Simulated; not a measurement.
Nudged elastic band, with input and output: BN₂H₆

- system: BN₂H₆, multiplicity 2
- method: UKS CAM-B3LYP/def2-SVP

It belongs to a series of runs on one base structure; here: band between the two ends. Figures and captions count atoms from 1; the log counts them from 0 in places.

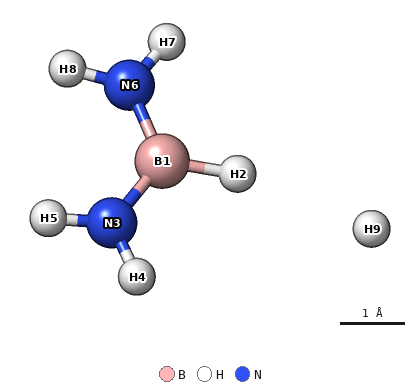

Fig. 1: The structure as given in the input (ball-and-stick view, seen at a tilt; atoms are numbered from 1 in the order of the input). Bond lengths as drawn: B–H 1.21 Å, B–N 1.41 Å and H–N 1.01 Å.

Results in brief

- outcome: converged
- highest image above the start: 0.380 eV
- highest image above the end: 0.222 eV
- hardware: 4 threads of Intel Xeon @ 2.50GHz (Skylake/Cascade Lake), 12 GiB of memory available, shared host
- wall time: 4 min (CPU time 14 min)
- peak memory: 0.23 GiB

Notes

Whether the highest image is a saddle point, and of what order, was not checked.

Input
```yaml
crystal:
  periodic: [false, false, false]
  atoms:
    - { symbol: B, position_ang: [0.016135, -0.158672, -0.247332] }
    - { symbol: H, position_ang: [0.027302, -0.650997, 0.859138] }
    - { symbol: "N", position_ang: [1.250698, 0.072262, -0.88887] }
    - { symbol: H, position_ang: [2.130863, -0.159125, -0.452133] }
    - { symbol: H, position_ang: [1.348633, 0.477603, -1.810657] }
    - { symbol: "N", position_ang: [-1.230639, 0.152819, -0.828225] }
    - { symbol: H, position_ang: [-2.101726, -0.021201, -0.348826] }
    - { symbol: H, position_ang: [-1.346265, 0.564595, -1.745107] }
    - { symbol: H, position_ang: [-0.094999, -0.277285, 3.592013] }
magnetization:
  spin_polarized: true
  initial_magnetization: 1
basis:
  gaussian: { orbitals: def2-SVP }
hamiltonian:
  xc: cam_b3lyp
neb:
  order_check: false
  images: 7
  f_tol: 0.05
  max_iterations: 60
  final_atoms:
    - { symbol: B, position_ang: [-0.29744376, -0.63071703, -1.06558949] }
    - { symbol: H, position_ang: [0.84745921, -0.13430209, 2.15094723] }
    - { symbol: "N", position_ang: [0.89790974, -0.13889142, -0.52261543] }
    - { symbol: H, position_ang: [1.68862628, -0.73452673, -0.32090569] }
    - { symbol: H, position_ang: [1.09418157, 0.8492944, -0.38522827] }
    - { symbol: "N", position_ang: [-1.43004797, 0.09529301, -1.44626622] }
    - { symbol: H, position_ang: [-2.25942817, -0.34702219, -1.81613518] }
    - { symbol: H, position_ang: [-1.50985065, 1.10547806, -1.36657784] }
    - { symbol: H, position_ang: [0.96859576, -0.064607, 2.90237189] }
  initial_path:
    images:
      - { positions_ang: [[0.016135, -0.158672, -0.247332], [0.027302, -0.650997, 0.859138], [1.250698, 0.072262, -0.88887], [2.130863, -0.159125, -0.452133], [1.348633, 0.477603, -1.810657], [-1.230639, 0.152819, -0.828225], [-2.101726, -0.021201, -0.348826], [-1.346265, 0.564595, -1.745107], [-0.094999, -0.277285, 3.592013]] }
      - { positions_ang: [[0.01242913, -0.12059613, -0.18552441], [0.02307636, -0.50087392, 1.00415178], [1.27263368, 0.05209563, -0.86264916], [2.04453069, -0.35108113, -0.60582484], [1.46292762, 0.58538979, -1.6172801], [-1.25937921, 0.12540777, -0.81253314], [-2.08369154, -0.20661638, -0.43342141], [-1.40539001, 0.6442193, -1.65060822], [-0.06713473, -0.22794594, 3.29369049]] }
      - { positions_ang: [[0.00872326, -0.08252026, -0.12371682], [0.01885073, -0.35075083, 1.14916556], [1.29456936, 0.03192926, -0.83642832], [1.95819838, -0.54303726, -0.75951668], [1.57722224, 0.69317658, -1.42390319], [-1.28811941, 0.09799654, -0.79684127], [-2.06565708, -0.39203177, -0.51801682], [-1.46451502, 0.72384361, -1.55610943], [-0.03927046, -0.17860688, 2.99536798]] }
      - { positions_ang: [[0.00501739, -0.04444439, -0.06190924], [0.01462509, -0.20062775, 1.29417934], [1.31650503, 0.0117629, -0.81020748], [1.87186607, -0.73499339, -0.91320852], [1.69151687, 0.80096337, -1.23052629], [-1.31685962, 0.07058531, -0.78114941], [-2.04762262, -0.57744715, -0.60261222], [-1.52364002, 0.80346791, -1.46161065], [-0.01140619, -0.12926782, 2.69704547]] }
      - { positions_ang: [[0.00131152, -0.00636852, -0.00010165], [0.01039946, -0.05050466, 1.43919311], [1.33844071, -0.00840347, -0.78398664], [1.78553376, -0.92694952, -1.06690035], [1.80581149, 0.90875016, -1.03714938], [-1.34559982, 0.04317408, -0.76545755], [-2.02958817, -0.76286253, -0.68720763], [-1.58276503, 0.88309222, -1.36711187], [0.01645808, -0.07992876, 2.39872295]] }
      - { positions_ang: [[-0.0733773, -0.16245565, -0.26647361], [0.21966439, -0.07145402, 1.61713164], [1.22830797, -0.04102546, -0.71864383], [1.76130689, -0.87884382, -0.88040169], [1.62790401, 0.89388622, -0.8741691], [-1.36671186, 0.05620382, -0.93565972], [-2.08704817, -0.65890245, -0.96943952], [-1.56453644, 0.93868868, -1.36697836], [0.2544925, -0.07609832, 2.52463519]] }
      - { positions_ang: [[-0.14806612, -0.31854277, -0.53284557], [0.42892933, -0.09240338, 1.79507017], [1.11817523, -0.07364745, -0.65330103], [1.73708002, -0.83073813, -0.69390302], [1.44999653, 0.87902228, -0.71118883], [-1.3878239, 0.06923355, -1.10586188], [-2.14450817, -0.55494236, -1.25167141], [-1.54630784, 0.99428514, -1.36684485], [0.49252692, -0.07226788, 2.65054742]] }
      - { positions_ang: [[-0.22275494, -0.4746299, -0.79921753], [0.63819427, -0.11335274, 1.9730087], [1.00804248, -0.10626943, -0.58795823], [1.71285315, -0.78263243, -0.50740435], [1.27208905, 0.86415834, -0.54820855], [-1.40893594, 0.08226328, -1.27606405], [-2.20196817, -0.45098228, -1.5339033], [-1.52807925, 1.0498816, -1.36671135], [0.73056134, -0.06843744, 2.77645966]] }
      - { positions_ang: [[-0.29744376, -0.63071703, -1.06558949], [0.84745921, -0.13430209, 2.15094723], [0.89790974, -0.13889142, -0.52261543], [1.68862628, -0.73452673, -0.32090569], [1.09418157, 0.8492944, -0.38522827], [-1.43004797, 0.09529301, -1.44626622], [-2.25942817, -0.34702219, -1.81613518], [-1.50985065, 1.10547806, -1.36657784], [0.96859576, -0.064607, 2.90237189]] }
```

Command:
```bash
dft run input.yaml --threads 4 --pin off --max-ram 5120MiB --backend cpu --events-out ev --progress --plain --runs-dir out
```

Output
```
Engine: dft, x86_64-unknown-linux-gnu
Functional definition: CAM-B3LYP
  parameter alpha = 0.19
  parameter beta = 0.46
  parameter omega = 0.33/bohr
  parameter ac = 0.81
  exchange = (1 - alpha - beta)*b88_x + beta*b88_x_sr(omega) + alpha*exact_x + beta*exact_x_lr(omega)
  correlation = (1 - ac)*vwn5_c + ac*lyp_c
811 factors; integrals over basis functions are off by at most 3.1e-4 eV
250 factors; integrals over basis functions are off by at most 1.9e-5 eV
mean field evaluation 1: about -3741.9127 eV, gradient 4.2e1 eV
mean field evaluation 2: about -3741.6685 eV, gradient 4.3e1 eV
mean field evaluation 4: about -3748.9035 eV, gradient 6.9e-1 eV
mean field evaluation 8: about -3748.9325 eV, gradient 8.1e-3 eV
mean field evaluation 16: about -3748.9325 eV, gradient 1.7e-5 eV
mean field -3748.93247765 eV, -137.7707274359 hartree, gradient 1.7e-5 eV, S^2 0.750067; 0 other end points of the search recorded, 0 dependent functions left out
the calculation of the forces begins
reference -3748.93261278 eV, -137.7707324020 hartree; 13, 12 occupied and 59, 60 virtual orbitals, 811 factors
813 factors; integrals over basis functions are off by at most 7.7e-4 eV
250 factors; integrals over basis functions are off by at most 9.8e-6 eV
mean field evaluation 32: about -3748.7740 eV, gradient 4.6e-5 eV
mean field -3748.77397009 eV, -137.7649023906 hartree, gradient 4.6e-5 eV, S^2 0.751781; 0 other end points of the search recorded, 0 dependent functions left out
[... from here on the field's lines of each further geometry are left out, up to the last ...]
NEB iter   1: max|band force component| = 9.020e0 eV/Å  barrier→ = 2.7158 eV  barrier← = 2.5573 eV  Δτ_max = 0.2000 Å  (276 SCF iters)
NEB iter   2: max|band force component| = 2.672e0 eV/Å  barrier→ = 1.8438 eV  barrier← = 1.6853 eV  Δτ_max = 0.2000 Å  (230 SCF iters)
NEB iter   3: max|band force component| = 2.078e0 eV/Å  barrier→ = 1.4513 eV  barrier← = 1.2928 eV  Δτ_max = 0.1019 Å  (229 SCF iters)
NEB iter   4: max|band force component| = 6.149e-1 eV/Å  barrier→ = 1.0608 eV  barrier← = 0.9023 eV  Δτ_max = 0.1969 Å  (222 SCF iters)
NEB iter   5: max|band force component| = 6.805e-1 eV/Å  barrier→ = 0.8462 eV  barrier← = 0.6877 eV  Δτ_max = 0.0977 Å  (226 SCF iters)
NEB iter   6: max|band force component| = 4.899e-1 eV/Å  barrier→ = 0.7629 eV  barrier← = 0.6044 eV  CI = image 4  Δτ_max = 0.0994 Å  (214 SCF iters)
NEB iter   7: max|band force component| = 4.372e-1 eV/Å  barrier→ = 0.7302 eV  barrier← = 0.5717 eV  CI = image 4  Δτ_max = 0.1974 Å  (214 SCF iters)
NEB iter   8: max|band force component| = 5.607e-1 eV/Å  barrier→ = 0.7253 eV  barrier← = 0.5668 eV  CI = image 4  Δτ_max = 0.1007 Å  (216 SCF iters)
NEB iter   9: max|band force component| = 5.412e-1 eV/Å  barrier→ = 0.7192 eV  barrier← = 0.5607 eV  CI = image 4  Δτ_max = 0.0996 Å  (218 SCF iters)
NEB iter  10: max|band force component| = 6.707e-1 eV/Å  barrier→ = 0.7041 eV  barrier← = 0.5456 eV  CI = image 4  Δτ_max = 0.0997 Å  (216 SCF iters)
NEB iter  11: max|band force component| = 7.909e-1 eV/Å  barrier→ = 0.6562 eV  barrier← = 0.4977 eV  CI = image 4  Δτ_max = 0.0998 Å  (220 SCF iters)
NEB iter  12: max|band force component| = 8.759e-1 eV/Å  barrier→ = 0.6211 eV  barrier← = 0.4626 eV  CI = image 4  Δτ_max = 0.1997 Å  (222 SCF iters)
NEB iter  13: max|band force component| = 8.555e-1 eV/Å  barrier→ = 0.5554 eV  barrier← = 0.3969 eV  CI = image 4  Δτ_max = 0.1969 Å  (222 SCF iters)
NEB iter  14: max|band force component| = 7.670e-1 eV/Å  barrier→ = 0.5006 eV  barrier← = 0.3421 eV  CI = image 4  Δτ_max = 0.1963 Å  (214 SCF iters)
NEB iter  15: max|band force component| = 5.968e-1 eV/Å  barrier→ = 0.4280 eV  barrier← = 0.2695 eV  CI = image 4  Δτ_max = 0.1973 Å  (202 SCF iters)
NEB iter  16: max|band force component| = 5.644e-1 eV/Å  barrier→ = 0.4219 eV  barrier← = 0.2634 eV  CI = image 4  Δτ_max = 0.2000 Å  (206 SCF iters)
NEB iter  17: max|band force component| = 9.161e-1 eV/Å  barrier→ = 0.4689 eV  barrier← = 0.3104 eV  CI = image 4  Δτ_max = 0.0910 Å  (208 SCF iters)
NEB iter  18: max|band force component| = 1.570e-1 eV/Å  barrier→ = 0.3880 eV  barrier← = 0.2295 eV  CI = image 4  Δτ_max = 0.1443 Å  (202 SCF iters)
NEB iter  19: max|band force component| = 2.639e-1 eV/Å  barrier→ = 0.3849 eV  barrier← = 0.2264 eV  CI = image 4  Δτ_max = 0.0726 Å  (204 SCF iters)
NEB iter  20: max|band force component| = 2.549e-1 eV/Å  barrier→ = 0.3860 eV  barrier← = 0.2274 eV  CI = image 4  Δτ_max = 0.0727 Å  (217 SCF iters)
NEB iter  21: max|band force component| = 1.165e-1 eV/Å  barrier→ = 0.3813 eV  barrier← = 0.2228 eV  CI = image 4  Δτ_max = 0.1469 Å  (220 SCF iters)
NEB iter  22: max|band force component| = 3.651e-1 eV/Å  barrier→ = 0.3809 eV  barrier← = 0.2224 eV  CI = image 4  Δτ_max = 0.0731 Å  (212 SCF iters)
NEB iter  23: max|band force component| = 4.371e-1 eV/Å  barrier→ = 0.3807 eV  barrier← = 0.2222 eV  CI = image 4  Δτ_max = 0.1462 Å  (209 SCF iters)
NEB iter  24: max|band force component| = 4.872e-1 eV/Å  barrier→ = 0.3807 eV  barrier← = 0.2222 eV  CI = image 4  Δτ_max = 0.1850 Å  (202 SCF iters)
NEB iter  25: max|band force component| = 6.590e-1 eV/Å  barrier→ = 0.3803 eV  barrier← = 0.2218 eV  CI = image 4  Δτ_max = 0.0891 Å  (208 SCF iters)
NEB iter  26: max|band force component| = 2.913e-1 eV/Å  barrier→ = 0.3802 eV  barrier← = 0.2217 eV  CI = image 4  Δτ_max = 0.0906 Å  (208 SCF iters)
NEB iter  27: max|band force component| = 1.406e-1 eV/Å  barrier→ = 0.3804 eV  barrier← = 0.2219 eV  CI = image 4  Δτ_max = 0.1251 Å  (212 SCF iters)
NEB iter  28: max|band force component| = 1.004e-1 eV/Å  barrier→ = 0.3801 eV  barrier← = 0.2216 eV  CI = image 4  Δτ_max = 0.0683 Å  (202 SCF iters)
NEB iter  29: max|band force component| = 6.597e-2 eV/Å  barrier→ = 0.3801 eV  barrier← = 0.2216 eV  CI = image 4  Δτ_max = 0.0700 Å  (193 SCF iters)
the calculation of the forces begins
reference -3748.75045687 eV, -137.7640382958 hartree; 13, 12 occupied and 59, 60 virtual orbitals, 814 factors
813 factors; integrals over basis functions are off by at most 1.4e-3 eV
250 factors; integrals over basis functions are off by at most 3.3e-6 eV
mean field -3748.55238649 eV, -137.7567593436 hartree, gradient 8.2e-5 eV, S^2 0.758638; 1 other end points of the search recorded, 0 dependent functions left out
the calculation of the forces begins
reference -3748.55251009 eV, -137.7567638858 hartree; 13, 12 occupied and 59, 60 virtual orbitals, 813 factors
NEB iter  30: max|band force component| = 3.505e-2 eV/Å  barrier→ = 0.3801 eV  barrier← = 0.2216 eV  CI = image 4  Δτ_max = 0.0000 Å  (377 SCF iters)
```

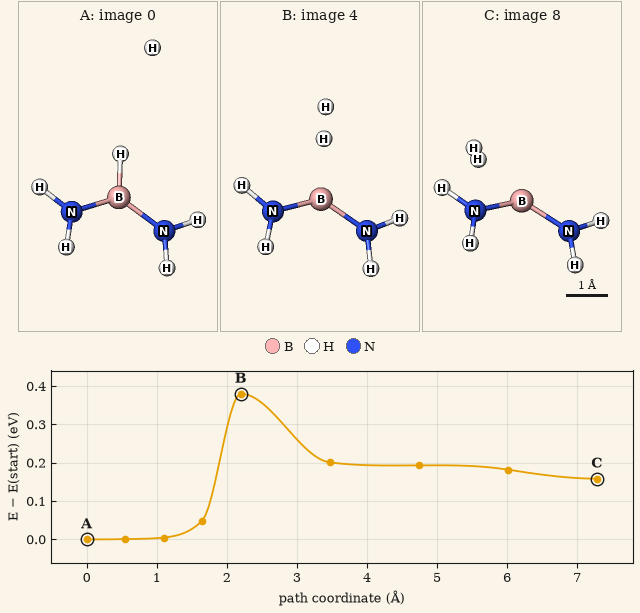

Fig. 2: Images of the last band (counted from 0; ball-and-stick, seen at a tilt) above the energy along the path; the line is a cubic interpolation that uses the forces. The highest image is number 4, 0.380 eV above the start and 0.222 eV above the end (the climbing image); the end lies 0.159 eV above the start. The path is 7.28 Å long. The band converged in 30 iterations.

```
Total energy: -3748.55251009 eV, -137.7567638858 hartree
Atom 0 at     0.002626    -0.011010    -0.166656 Å, force    -0.005704    -0.001394    -0.002491 eV/Å
Atom 1 at     0.014903    -0.435020     1.442796 Å, force     0.004802     0.003553    -0.003986 eV/Å
Atom 2 at     1.252857     0.082945    -0.786559 Å, force     0.000413    -0.000650     0.004260 eV/Å
Atom 3 at     2.114464    -0.095073    -0.289573 Å, force     0.001925     0.000455    -0.002440 eV/Å
Atom 4 at     1.391435     0.331617    -1.761061 Å, force     0.000393     0.000003    -0.000110 eV/Å
Atom 5 at    -1.261588     0.205041    -0.724664 Å, force    -0.000962     0.000563     0.001390 eV/Å
Atom 6 at    -2.110970     0.110760    -0.185425 Å, force    -0.000129    -0.000158    -0.000906 eV/Å
Atom 7 at    -1.423485     0.468038    -1.691767 Å, force     0.000957     0.000330    -0.000931 eV/Å
Atom 8 at     0.019761    -0.657300     2.292910 Å, force    -0.001696    -0.002702     0.005215 eV/Å
Dipole moment:    -0.004896     0.137526    -0.521535 e Å
this run last wrote the band of iteration 30 to [file]
```

The last band as extended XYZ (Å, eV, eV/Å)
```
9
Properties=species:S:1:pos:R:3:forces:R:3 image=0 energy=-3748.93248
B     0.0161   -0.1587   -0.2473    0.0009  -0.0035  -0.0106
H     0.0273   -0.6510    0.8591   -0.0002   0.0009   0.0086
N     1.2507    0.0723   -0.8889   -0.0025   0.0001   0.0044
H     2.1309   -0.1591   -0.4521    0.0001  -0.0003  -0.0005
H     1.3486    0.4776   -1.8107    0.0000   0.0014  -0.0025
N    -1.2306    0.1528   -0.8282    0.0057   0.0009   0.0019
H    -2.1017   -0.0212   -0.3488   -0.0013  -0.0006  -0.0002
H    -1.3463    0.5646   -1.7451   -0.0024   0.0016  -0.0017
H    -0.0950   -0.2773    3.5920   -0.0001  -0.0004   0.0007
9
Properties=species:S:1:pos:R:3:forces:R:3 image=1 energy=-3748.93171
B     0.0674   -0.0777   -0.2019    0.0098  -0.0175   0.0348
H     0.1319   -0.4247    0.9579    0.0033   0.0033  -0.0131
N     1.2666    0.0370   -0.9348   -0.0259   0.0140  -0.0213
H     2.1677   -0.1566   -0.5238    0.0046  -0.0018   0.0023
H     1.3126    0.3217   -1.9048    0.0197  -0.0049   0.0057
N    -1.2041    0.1899   -0.7487   -0.0126   0.0135  -0.0349
H    -2.0517    0.1002   -0.2080    0.0065  -0.0023   0.0117
H    -1.3618    0.4863   -1.7034   -0.0037  -0.0032   0.0051
H    -0.3286   -0.4762    3.3975   -0.0018  -0.0011   0.0097
9
Properties=species:S:1:pos:R:3:forces:R:3 image=2 energy=-3748.92763
B     0.0129    0.0018   -0.1691    0.0053  -0.0002   0.0046
H     0.0245   -0.1860    1.0288   -0.0024   0.0002  -0.0063
N     1.2465    0.0153   -0.8516   -0.0095   0.0050  -0.0043
H     2.1230   -0.1229   -0.3702    0.0006  -0.0002  -0.0052
H     1.3478    0.1660   -1.8468    0.0030  -0.0010  -0.0055
N    -1.2330    0.1940   -0.8003   -0.0002   0.0000  -0.0033
H    -2.1001    0.1773   -0.2834    0.0017   0.0009  -0.0032
H    -1.3540    0.3575   -1.7913    0.0025   0.0002  -0.0045
H    -0.0676   -0.6028    3.2140   -0.0010  -0.0049   0.0277
9
Properties=species:S:1:pos:R:3:forces:R:3 image=3 energy=-3748.88330
B     0.0010   -0.0211   -0.1211    0.0027  -0.0038   0.0205
H     0.0082   -0.2994    1.0734    0.0002   0.0340  -0.1482
N     1.2417    0.0513   -0.7839   -0.0045   0.0006  -0.0048
H     2.1117   -0.1191   -0.3004   -0.0024   0.0013  -0.0047
H     1.3592    0.2716   -1.7646   -0.0153   0.0006   0.0021
N    -1.2476    0.2040   -0.7326    0.0044  -0.0002  -0.0002
H    -2.1107    0.1407   -0.2124   -0.0002   0.0014  -0.0077
H    -1.3778    0.4397   -1.7080    0.0145  -0.0008  -0.0003
H     0.0143   -0.6677    2.6797    0.0006  -0.0330   0.1431
9
Properties=species:S:1:pos:R:3:forces:R:3 image=4 energy=-3748.55239
B     0.0026   -0.0110   -0.1667   -0.0057  -0.0014  -0.0025
H     0.0149   -0.4350    1.4428    0.0048   0.0036  -0.0040
N     1.2529    0.0829   -0.7866    0.0004  -0.0006   0.0043
H     2.1145   -0.0951   -0.2896    0.0019   0.0005  -0.0024
H     1.3914    0.3316   -1.7611    0.0004   0.0000  -0.0001
N    -1.2616    0.2050   -0.7247   -0.0010   0.0006   0.0014
H    -2.1110    0.1108   -0.1854   -0.0001  -0.0002  -0.0009
H    -1.4235    0.4680   -1.6918    0.0010   0.0003  -0.0009
H     0.0198   -0.6573    2.2929   -0.0017  -0.0027   0.0052
9
Properties=species:S:1:pos:R:3:forces:R:3 image=5 energy=-3748.73133
B     0.0199    0.0373   -0.3900    0.0001   0.0017  -0.0054
H    -0.0334   -0.5312    2.2878    0.0006  -0.0069   0.0280
N     1.2719    0.0865   -1.0110   -0.0007   0.0015  -0.0080
H     2.1323   -0.0793   -0.5086    0.0006   0.0015  -0.0072
H     1.4105    0.2888   -1.9972    0.0010   0.0015  -0.0068
N    -1.2444    0.2429   -0.9510   -0.0009   0.0026  -0.0117
H    -2.0943    0.1835   -0.4083    0.0015   0.0009  -0.0050
H    -1.4033    0.4641   -1.9301   -0.0004   0.0012  -0.0057
H    -0.0593   -0.6925    3.0384   -0.0018  -0.0039   0.0217
9
Properties=species:S:1:pos:R:3:forces:R:3 image=6 energy=-3748.73912
B    -0.2447   -0.1206   -0.4883    0.0028   0.0039  -0.0021
H     0.3108   -0.5118    2.4877    0.0001  -0.0003  -0.0004
N     1.0986    0.0855   -0.8194   -0.0020  -0.0017   0.0024
H     1.8553   -0.1583   -0.1964   -0.0002   0.0020   0.0014
H     1.4111    0.4915   -1.6972   -0.0002  -0.0009  -0.0011
N    -1.3810    0.1741   -1.2491   -0.0039  -0.0020   0.0034
H    -2.3177   -0.0152   -0.9222   -0.0003   0.0017  -0.0016
H    -1.3521    0.5983   -2.1723    0.0027  -0.0015  -0.0008
H     0.6197   -0.5437    3.1873    0.0010  -0.0010  -0.0014
9
Properties=species:S:1:pos:R:3:forces:R:3 image=7 energy=-3748.75034
B    -0.3206   -0.4774   -0.6985   -0.0005  -0.0071  -0.0051
H     0.6726   -0.2562    2.2572    0.0085   0.0077  -0.0054
N     0.9922    0.0068   -0.6409   -0.0051  -0.0023   0.0037
H     1.7415   -0.5018   -0.1934   -0.0035  -0.0106   0.0016
H     1.3013    0.8605   -1.0986   -0.0009   0.0061   0.0151
N    -1.4246    0.0995   -1.3352   -0.0029  -0.0053  -0.0004
H    -2.3478   -0.3080   -1.2928   -0.0014  -0.0026  -0.0112
H    -1.3863    0.9621   -1.8714    0.0016   0.0093   0.0058
H     0.7716   -0.3853    3.0035    0.0043   0.0048  -0.0040
9
Properties=species:S:1:pos:R:3:forces:R:3 image=8 energy=-3748.77397
B    -0.2974   -0.6307   -1.0656   -0.0133  -0.0043  -0.0064
H     0.8475   -0.1343    2.1509    0.0008   0.0002  -0.0009
N     0.8979   -0.1389   -0.5226    0.0147   0.0105   0.0081
H     1.6886   -0.7345   -0.3209   -0.0013  -0.0035  -0.0001
H     1.0942    0.8493   -0.3852   -0.0026  -0.0007  -0.0019
N    -1.4300    0.0953   -1.4463    0.0043  -0.0093   0.0005
H    -2.2594   -0.3470   -1.8161    0.0000   0.0041   0.0004
H    -1.5099    1.1055   -1.3666   -0.0028   0.0036  -0.0011
H     0.9686   -0.0646    2.9024    0.0002  -0.0006   0.0016
```
